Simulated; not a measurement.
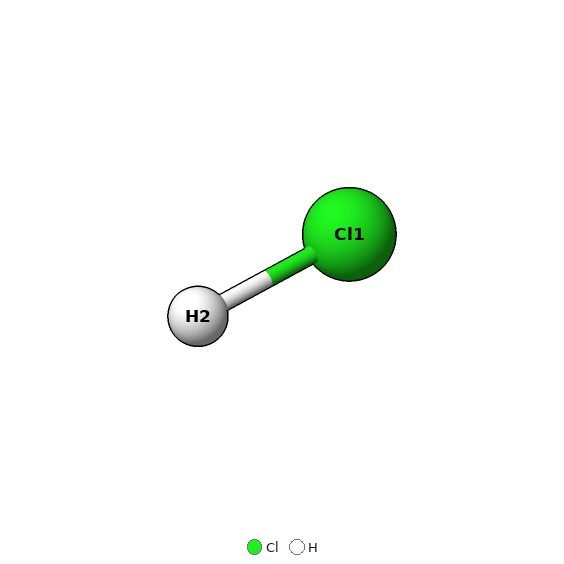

Sticks follow a distance rule. Harmonic vibrations computed with RKS PBE0-D4/def2-TZVP at a stationary point of the same level.

**Minimum or transition state?**

A minimum: no imaginary frequency, and the lowest mode lies at 2997 cm⁻¹.

**List the wavenumbers.**

1 modes: 2997 cm⁻¹.

Timing: the PBE0-D4/def2-TZVP vibrational analysis behind this (2 atoms in its input) needed 0.75 s of wall time on 8 threads (processor not recorded). The program was a development build.
